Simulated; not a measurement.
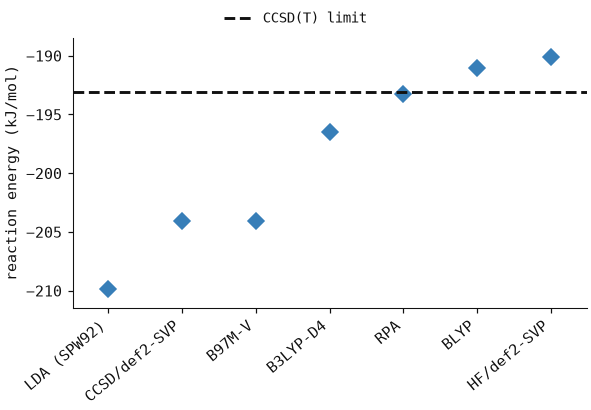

Electronic reaction energy of AlBN₂H₆ ([BH2][Al]([NH2])[NH2]) + CH₇GeN (C[NH][GeH3]) → CH₈BGeN (B[N](C)[GeH3]) + AlN₂H₅ ([NH2][AlH][NH2]) (SMILES in brackets) at several levels (functionals in def2-TZVPP unless a basis is named), isolated molecules at PBE0-D4 triple-zeta geometries, minima by their frequencies, no zero-point or thermal terms. The line is frozen-core CCSD(T) at the basis limit (MP2 extrapolated from triple and quadruple zeta, plus CCSD(T) less MP2 in a smaller set). RPA holds a correlation term that converges slowly with the basis, so part of the distance to the limit is basis error. No dispersion term is added to BLYP. The distance of CCSD/def2-SVP and HF/def2-SVP to the limit includes basis error.

Q: What range do the values span, the line included?

A: From −209.9 kJ/mol (LDA (SPW92)) to −190.1 kJ/mol (HF/def2-SVP).

Q: Which level comes closest to the line (CCSD(T) limit), and which misses most?

A: Closest RPA (−193.3 kJ/mol), against −193.1 kJ/mol; farthest LDA (SPW92) (−209.9 kJ/mol).

Note: no scalar relativity up to krypton; outer-core shells are correlated without core-valence functions, which makes the correlated values less sure.
